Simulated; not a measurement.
Geometry relaxation of Zn2O

- system: Zn2O (Fd-3m, 6 atoms in the cell)
- method: DFT PBE, scalar-relativistic, plane waves, PAW, no spin polarisation

The structure was made by swapping elements on the sites of another compound; it need not be a known phase. It belongs to a series of runs on one base structure; here: cubic Laves (C15) type (Fd-3m, No. 227). Figures and captions count atoms from 1; the log counts them from 0 in places.

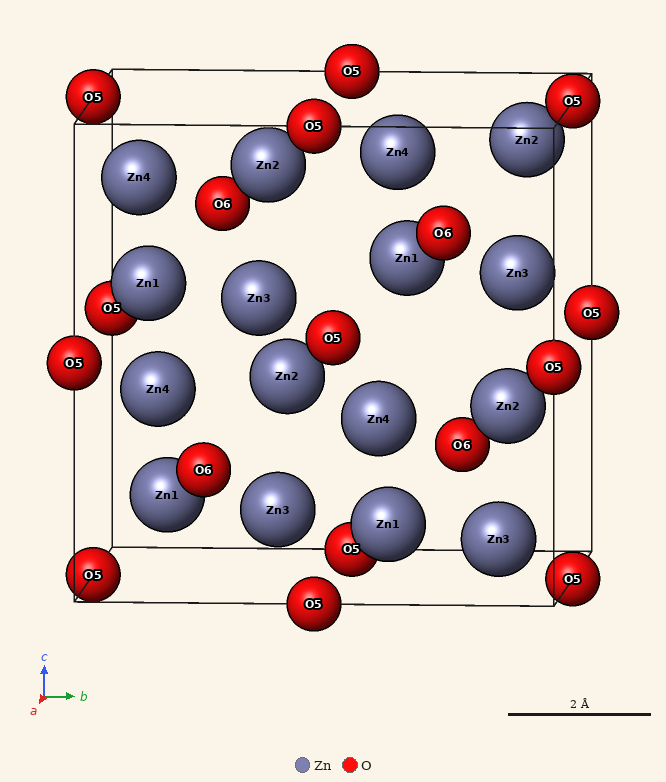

Figure 1. The structure as given in the input (ball-and-stick view of the cell 4 times as large as that of the calculation, set on its symmetry axes, seen at an oblique angle; atoms are numbered from 1 in the order of the input).

Input:
```yaml
crystal:
  lattice:
    - [0.0, 3.4098755631, 3.4098755631]
    - [3.4098755631, 0.0, 3.4098755631]
    - [3.4098755631, 3.4098755631, 0.0]
  atoms:
    - { symbol: Zn, position: [0.125, 0.125, 0.125] }
    - { symbol: Zn, position: [0.625, 0.125, 0.125] }
    - { symbol: Zn, position: [0.125, 0.125, 0.625] }
    - { symbol: Zn, position: [0.125, 0.625, 0.125] }
    - { symbol: O, position: [0.5, 0.5, 0.5] }
    - { symbol: O, position: [0.75, 0.75, 0.75] }
basis:
  ecutwfc: 420
kpoints:
  mp_grid: { grid: [8, 8, 8] }
hamiltonian:
  xc: pbe
scf:
  occupations: { method: gaussian, width: 0.02 }
output:
  forces: true
  stress: true
  eigenvalues: true
relax:
  adjacent_minimum: "off"
  f_tol: 0.01
  max_steps: 80
  cell: { stress_tol: 0.05 }
```

Hardware: 1 thread of Intel Xeon @ 2.90GHz (Ice Lake), 192 GiB of memory available, shared host.

Launch command:
```bash
dft run input.yaml --threads 1 --pin off --max-ram 2560MiB --backend cpu --events-out ev --progress --plain --runs-dir out
```

What the program printed:
```
Engine: dft, x86_64-unknown-linux-gnu
Pseudopotentials: kind: paw
Pseudopotential: Zn, paw, valence charge 12, recommended cutoff 420 eV (normal), Zn.paw
Pseudopotential: O, paw, valence charge 6, recommended cutoff 420 eV (normal), O.paw
Functional definition: PBE
  parameter kappa = 0.804
  parameter beta = 0.06672455060314922
  exchange = pbe_x(kappa = kappa, mu = beta*pi^2/3)
  correlation = pbe_c(beta = beta)
Crystal: 6 atoms, lattice volume = 79.295 Å³
Basis set: ecut = 420 eV, 1471 PW (Γ), exchange–correlation on 72×72×72 points (8 copies of the dense FFT grid, shifted against one another)
Bands: 36, of which v1, the nominal top of the filled ones, is band 30 counted from 1 (29 counted from 0)
Symmetry: 48 space group operations
Space group: Fd-3m (ITA 227), of the structure as read, at distance tolerance 4.3e-5 Å
k-points: 29 of 512
Non-local potential: Zn, projectors of the file, l = 0: 2, l = 1: 2, l = 2: 3, l = 3: 1
Non-local potential: O, projectors of the file, l = 0: 2, l = 1: 2, l = 2: 1
PAW form: soft (Blöchl's): semilocal exchange-correlation on the pseudo side does not see the compensation charge
PAW one-centre angular grid: Zn, 590 points (default); XC on 64 Gauss nodes
PAW one-centre angular grid: O, 110 points (default); XC on 64 Gauss nodes
Initial density: superposition of atomic densities (neutral atoms: chi_scale 0, normalization atom), corrected by the library's trained network
Initial wavefunctions: pseudopotential atomic-orbital guess
Functional: x = pbe(κ = 0.804, μ = 0.2195149727645171), c = pbe(β = 0.06672455060314922)
SCF iter   1: F=—  HF=-14404.575204 eV  |F-HF|=—  |Δ(HF+E_count)|=         —  Δρ=8.28e-3  dr2=7.52e-2  ethr=1.77e-3  ⟨swp⟩=7.1  Hψ=4872  notcnv=0
preconditioner: auto → none  [insulator: Δε(μ)=0.970 eV  Ē_g=10.466 eV  σ=0.020 eV  W_gap=1.00  n_scr=14 (ndim 8)  ℏωp=32.3 eV  f_vac=0.000  D(μ)=0.00/eV (n_scr^D=0)  ε∞_Penn≈10.5]
SCF iter   2: F=—  HF=-14404.562344 eV  |F-HF|=—  |Δ(HF+E_count)|=   1.29e-2  Δρ=1.26e-3  dr2=7.73e-4  ethr=1.25e-4  ⟨swp⟩=2.0  Hψ=1407  notcnv=0  defer=43
SCF iter   3: F=—  HF=-14404.562130 eV  |F-HF|=—  |Δ(HF+E_count)|=   2.14e-4  Δρ=6.27e-4  dr2=1.40e-4  ethr=1.29e-6  ⟨swp⟩=2.0  Hψ=1796  notcnv=0  defer=43
SCF iter   4: F=—  HF=-14404.562167 eV  |F-HF|=—  |Δ(HF+E_count)|=   3.76e-5  Δρ=2.41e-4  dr2=3.09e-5  ethr=2.34e-7  ⟨swp⟩=2.0  Hψ=1778  notcnv=0  defer=43
SCF iter   5: F=—  HF=-14404.562157 eV  |F-HF|=—  |Δ(HF+E_count)|=   1.08e-5  Δρ=5.05e-5  dr2=1.28e-6  ethr=5.16e-8  ⟨swp⟩=2.0  Hψ=1695  notcnv=0  defer=43
SCF iter   6: F=-14404.562159 eV  HF=-14404.562159 eV  |F-HF|=6.22e-8  |Δ(HF+E_count)|=   2.46e-6  Δρ=1.36e-5  dr2=9.35e-8  ethr=1.67e-10  ⟨swp⟩=9.2  Hψ=5581  notcnv=0
SCF 1 converged in 6 iterations: F = -14404.562159 eV  dr2 = 9.35e-8
  greatest PAW one-centre occupation: 0.987 electrons in one spin orbital (limit 2), on the Zn atom at site 3 (counted from 0), in its partial waves of l = 2
relax step   1: F+E_penalty+E_count = -14404.56215894 eV  Δ(F+E_penalty+E_count) = +0.000e0 eV  max|allowed force component| = 2.467e-17 eV/Å  Δτ_max = 0.0000 Å  P = +0.045 GPa  Ω = 79.295 Å³  (6 SCF iters, dr2 threshold 1.00e-7 eV, accepted)
Initial density: handed on by an earlier stage of this run
Initial wavefunctions: pseudopotential atomic-orbital guess (no wavefunctions were taken with the density)
iter 1 solved again at ethr=3.61e-6 eV; its pass at ethr=3.10e-3 eV (dr2=2.16e-3 eV) is discarded
SCF iter   1: F=—  HF=-14404.562162 eV  |F-HF|=—  |Δ(HF+E_count)|=         —  Δρ=1.46e-5  dr2=1.09e-7  ethr=3.61e-6  ⟨swp⟩=2.1  Hψ=7047  notcnv=0
eigensolver tolerance schedule: the retry pair's looser diagonalisation over-reported the residual by 19764.50 of it (diagonalisation noise at an unbounded share of the residual, at the tolerance the schedule requests for it); recorded, not acted on — ethr = c·dr2/N_el stays at c = 1.0e-1
preconditioner: auto → none  [insulator: Δε(μ)=0.915 eV  Ē_g=10.430 eV  σ=0.020 eV  W_gap=1.00  n_scr=14 (ndim 8)  ℏωp=32.3 eV  f_vac=0.000  D(μ)=0.00/eV (n_scr^D=0)  ε∞_Penn≈10.6]
SCF iter   2: F=—  HF=-14404.562159 eV  |F-HF|=—  |Δ(HF+E_count)|=   2.98e-6  Δρ=1.96e-6  dr2=2.20e-9  ethr=1.82e-10  ⟨swp⟩=3.0  Hψ=2435  notcnv=0
SCF iter   3: F=—  HF=-14404.562159 eV  |F-HF|=—  |Δ(HF+E_count)|=  5.02e-10  Δρ=2.58e-6  dr2=3.31e-9  ethr=3.66e-12  ⟨swp⟩=2.1  Hψ=1883  notcnv=0
SCF iter   4: F=—  HF=-14404.562159 eV  |F-HF|=—  |Δ(HF+E_count)|=  2.22e-10  Δρ=2.03e-7  dr2=4.85e-11  ethr=3.66e-12  ⟨swp⟩=2.1  Hψ=1770  notcnv=0
iter 5 did not close the SCF: its close was put off for the readings that it lacked (scf_convergence_deferred on its scf_iter line)
SCF iter   5: F=-14404.562159 eV  HF=-14404.562159 eV  |F-HF|=1.82e-12  |Δ(HF+E_count)|=  1.27e-11  Δρ=6.34e-8  dr2=2.52e-12  ethr=1.00e-12  ⟨swp⟩=1.0  Hψ=1044  notcnv=0
SCF iter   6: F=-14404.562159 eV  HF=-14404.562159 eV  |F-HF|=0.00e0  |Δ(HF+E_count)|=  3.64e-12  Δρ=1.45e-8  dr2=8.52e-14  ethr=1.00e-12  ⟨swp⟩=3.0  Hψ=3538  notcnv=0
SCF 2 converged in 6 iterations: F = -14404.562159 eV  dr2 = 8.52e-14
relax step   2: F+E_penalty+E_count = -14404.56215898 eV  Δ(F+E_penalty+E_count) = -4.258e-8 eV  max|allowed force component| = 2.467e-17 eV/Å  Δτ_max = 0.0000 Å  P = +0.046 GPa  Ω = 79.295 Å³  stress off target by 4.61e-2 GPa  SCF on the basis re-selected at this cell (its energy is not comparable with the rows above)  (6 SCF iters)
```

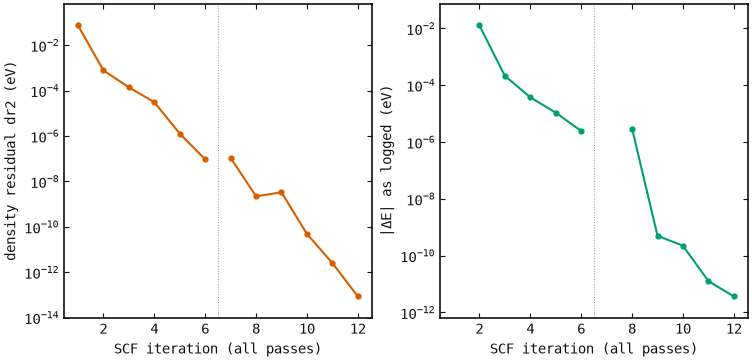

Figure 2. Convergence of the self-consistent field: density residual dr2 and size of the energy change against the SCF iteration. The dotted lines part the SCF passes of the relaxation: geometry steps, rejected trials and re-solves on a re-selected basis. The passes take 6 and 6 iterations.

```
basis re-selected at this cell: Δ(F+E_penalty+E_count) = -4.258e-8 eV, ΔP = +0.001 GPa vs the last step (what re-selecting the basis moved, of the pressure what is left beyond the Pulay correction that the steps carried, after the strain that the cell walked since its last selection, with what the two solves' SCF thresholds leave and, on support functions, any second-order correction that the steps lacked; it is no measure of the basis error at this ecutwfc). This SCF's stress stands 4.61e-2 GPa from its target on what of the cell is left free (relax.cell.stress_tol is 5.00e-2 GPa) and its largest allowed force component is 2.47e-17 eV/Å (relax.f_tol is 1.00e-2 eV/Å): within both
SCF converged after 6 iterations
Free energy (F): -14404.562159 eV
Harris-Foulkes:  -14404.562159 eV  (|F-HF|=0.00e0)
Internal energy: -14404.562159 eV  (E = F + TS)
E sigma→0 (E₀):  -14404.562159 eV
Fermi energy:    8.827077 eV
--- Per-component energies (eV) ---
  E_band       = 104.159799
  E_kinetic    = 862.258841
  E_local      = -7184.604607  (includes V_loc(G=0)·N_el)
  E_nonlocal   = 2544.702492
  E_hartree    = 2958.531865
  E_xc         = -694.394120
  E_vxc        = -393.288914  (∫ρ·V_xc dr)
  E_paw        = -7616.681350  (= ΣΔE_a)
  E_vpaw       = -1641.975087  (= ΣTr[D̂ρ^β])
  E_aug_tail   = 0.003329  (compensation charges beyond the density's cutoff)
  E_ewald      = -5274.378610
  E_smearing   = -0.000000  (= −TS)
  E_closure    = 0.000000  (closes the sum)
  Σ components = -14404.562159   (vs F -14404.562159, Δ=0.00e0)
--- Forces (eV/Å), atoms counted from 1 ---
  atom   1  Zn    -0.00000000     0.00000000    -0.00000000
  atom   2  Zn    -0.00000000     0.00000000    -0.00000000
  atom   3  Zn    -0.00000000     0.00000000    -0.00000000
  atom   4  Zn    -0.00000000     0.00000000     0.00000000
  atom   5  O     -0.00000000    -0.00000000    -0.00000000
  atom   6  O      0.00000000    -0.00000000     0.00000000
  max |Σ_I F_I| component: 1.85e-17 eV/Å
--- Stress (GPa, compression-positive) ---
        0.046119       0.000000      -0.000000
        0.000000       0.046119      -0.000000
        0.000000      -0.000000       0.046119
  P = ⅓ Tr σ = 0.0461 GPa (0.461 kbar)
--- Band table (eV; the first three rows and the last of 29) ---
  k-point 0: bands = ["-7.8349", "-6.8977", "-1.5716", "-0.0332", "-0.0332", "-0.0332", "0.3441", "0.3441", "0.6913", "0.6913", "0.6913", "1.4982", "1.4982", "1.4982", "1.5530", "1.5530", "1.5758", "1.5758", "1.5758", "2.0497", "2.0597", "2.0597", "2.0597", "6.3610", "6.4834", "6.4834", "6.4834", "6.9038", "6.9038", "6.9038", "11.6795", "11.6795", "11.6795", "12.1124", "12.1124", "12.1124"]
  k-point 1: bands = ["-7.8004", "-6.9232", "-1.5055", "-0.0190", "0.0067", "0.0067", "0.3658", "0.3658", "0.7195", "0.7216", "0.7216", "1.4735", "1.4735", "1.4841", "1.4971", "1.5365", "1.5365", "1.5723", "1.5723", "1.9764", "1.9764", "2.0062", "2.0597", "5.8355", "6.3543", "6.3564", "6.3564", "7.0327", "7.0327", "7.3977", "11.1312", "11.1312", "11.3127", "12.2566", "12.2566", "12.9120"]
  k-point 2: bands = ["-7.7085", "-6.9923", "-1.3295", "0.0288", "0.1030", "0.1030", "0.4422", "0.4422", "0.7855", "0.8113", "0.8113", "1.2351", "1.3678", "1.3678", "1.4944", "1.5157", "1.5157", "1.5634", "1.5634", "1.7659", "1.7659", "1.9076", "2.0597", "4.9491", "6.1747", "6.1747", "6.4492", "7.1935", "7.1935", "8.0357", "10.6062", "10.6173", "10.6173", "12.4941", "12.4941", "14.6811"]
  k-point 28: bands = ["-7.3217", "-7.3217", "-0.2352", "-0.2352", "0.3283", "0.3283", "0.6902", "0.6902", "0.7767", "0.7767", "1.0417", "1.0417", "1.1417", "1.1417", "1.2807", "1.2807", "1.3770", "1.3770", "1.5384", "1.5384", "1.5798", "1.5798", "2.5958", "2.5958", "5.6442", "5.6442", "6.9374", "6.9374", "8.2827", "8.2827", "9.9736", "9.9736", "13.3198", "13.3198", "13.7657", "13.7657"]
--- Relaxed structure (1 steps of the walk, 1 accepted, 1 SCFs on fresh bases) ---
  F+E_penalty+E_count = -14404.56215898 eV   max|allowed force component| = 2.467e-17 eV/Å   (the final SCF, on the basis selected at the relaxed cell)
  cell:  # Å, volume = 79.2950 Å³
    - [0.0, 3.4098755631, 3.4098755631]
    - [3.4098755631, 0.0, 3.4098755631]
    - [3.4098755631, 3.4098755631, 0.0]
  atoms:
    - { symbol: Zn, position: [0.125, 0.125, 0.125] }
    - { symbol: Zn, position: [0.6250000000000001, 0.125, 0.12499999999999994] }
    - { symbol: Zn, position: [0.125, 0.125, 0.6250000000000001] }
    - { symbol: Zn, position: [0.125, 0.6250000000000001, 0.12499999999999994] }
    - { symbol: O, position: [0.5, 0.5, 0.5] }
    - { symbol: O, position: [0.75, 0.75, 0.75] }
```

Trajectory as extended XYZ (Å, eV, eV/Å), 2 frames, from step=1 to step=2:
```
6
Lattice="0.0000 3.4099 3.4099 3.4099 0.0000 3.4099 3.4099 3.4099 0.0000" Properties=species:S:1:pos:R:3:forces:R:3 step=1 energy=-14404.56216 pressure_GPa=0.05
Zn    0.8525    0.8525    0.8525    0.0000   0.0000   0.0000
Zn    0.8525    2.5574    2.5574    0.0000   0.0000   0.0000
Zn    2.5574    2.5574    0.8525    0.0000   0.0000   0.0000
Zn    2.5574    0.8525    2.5574    0.0000   0.0000   0.0000
O     3.4099    3.4099    3.4099    0.0000   0.0000   0.0000
O     5.1148    5.1148    5.1148    0.0000   0.0000   0.0000
6
Lattice="0.0000 3.4099 3.4099 3.4099 0.0000 3.4099 3.4099 3.4099 0.0000" Properties=species:S:1:pos:R:3:forces:R:3 step=2 energy=-14404.56216 pressure_GPa=0.05
Zn    0.8525    0.8525    0.8525    0.0000   0.0000   0.0000
Zn    0.8525    2.5574    2.5574    0.0000   0.0000   0.0000
Zn    2.5574    2.5574    0.8525    0.0000   0.0000   0.0000
Zn    2.5574    0.8525    2.5574    0.0000   0.0000   0.0000
O     3.4099    3.4099    3.4099    0.0000   0.0000   0.0000
O     5.1148    5.1148    5.1148    0.0000   0.0000   0.0000
```

Results in brief:

| quantity | value |
| --- | --- |
| outcome | converged |
| space group (tolerance 0.01 Å) | Fd-3m (227) |
| electrons treated | 60 |
| free energy | −14404.5622 eV |
| Fermi energy | 8.827 eV |
| gap on the k-point mesh | 0.92 eV |
| pressure | 0.05 GPa |
| final volume | 79.29 Å³ |
| largest force (length of the vector) at the end | under 0.001 eV/Å |
| final cell | a = 4.822 Å, b = 4.822 Å, c = 4.822 Å, α = 60.00°, β = 60.00°, γ = 60.00° |
| wall time | 10 s |
| peak memory | 0.44 GiB |
